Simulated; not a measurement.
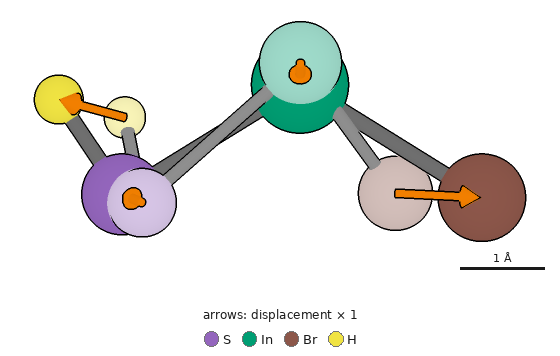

A relaxation of InHSBr (multiplicity 2) (coarse preliminary run). The starting structure is drawn faded, the final one solid; orange arrows show the displacements, at their true length. The two geometries are superimposed by the best rigid fit.

A ball-and-stick model, seen face on.

The start comes from a force field.

All numbers below come from UKS PBE-D4/def2-SVP.

Input file:
```yaml
crystal:
  periodic: [false, false, false]
  atoms:
    - {symbol: S, position_ang: [-0.909200, -0.781400, 0.778400]}
    - {symbol: In, position_ang: [0.443600, 1.197000, -0.019200]}
    - {symbol: Br, position_ang: [1.943400, -0.193700, -0.320400]}
    - {symbol: H, position_ang: [-1.422200, -0.282200, -0.459100]}
basis:
  gaussian: {orbitals: def2-SVP}
magnetization: {spin_polarized: true, initial_magnetization: 1}
hamiltonian: {xc: pbe, dispersion: d4}
relax: {f_tol: 0.03, max_steps: 200}
```

Command:
```bash
dft run in.yaml --threads 4 --pin off --events-out ev --progress --plain --max-ram 10444MiB
```

> What happened in the run?

The energy falls by 3.149 eV in 13 accepted moves (14 points after the start). Largest force component: 10 eV/Å at the start, 0.015 eV/Å at the end. The line search rejected the trial step at point 7 of the run, counted from 0. The forces were under the threshold at step 6 (counted from 0), but the run went on from there. Br3 moves most after the best rigid fit: 1.09 Å. Largest moves by element: Br 1.09 Å, H 0.97 Å, In 0.52 Å, S 0.48 Å. Some distances before and after: S1–Br3 3.113 → 4.298 Å, In2–Br3 2.067 → 2.559 Å, S1–H4 1.430 → 1.364 Å, S1–In2 2.526 → 2.497 Å. Bond angles that change, for instance: S1–In2–Br3 84.7° → 116.5°, In2–S1–H4 69.2° → 92.1°. Among other motions, groups turn about S1–In2 by about 70°.

Timing: a run of the calculation behind this (4 atoms in its input) needed 19 s of wall time on 4 threads of Arm Neoverse V1. The host was shared, so the time is rough. The program was a development build.
